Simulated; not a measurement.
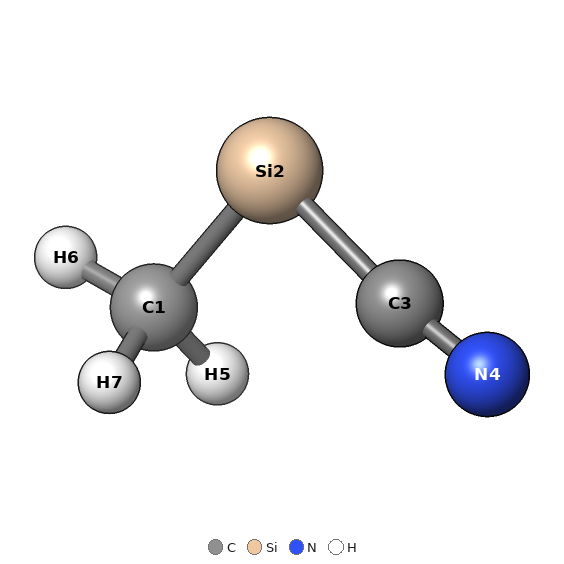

The atoms are numbered. Computed geometry: PBE-D4/def2-SVP optimisation. No frequency run is at hand to confirm it as a minimum.

How are the neighbours of atom 1 arranged?

C1 has 4 neighbours (Si2 at 1.91, H5 at 1.11, H6 at 1.11, H7 at 1.11 Å); the arrangement is tetrahedral.

How are the neighbours of atom 2 arranged?

Si2 has 2 neighbours (C1 at 1.91, C3 at 1.90 Å); the arrangement is bent.

What is the geometry at C3?

C3 has 2 neighbours (Si2 at 1.90, N4 at 1.18 Å); the arrangement is linear.

Timing: the run behind this (7 atoms in its input) needed 11 s (wall time) on 2 threads of Arm Neoverse V2. The host was shared with other jobs. The program was a development build.
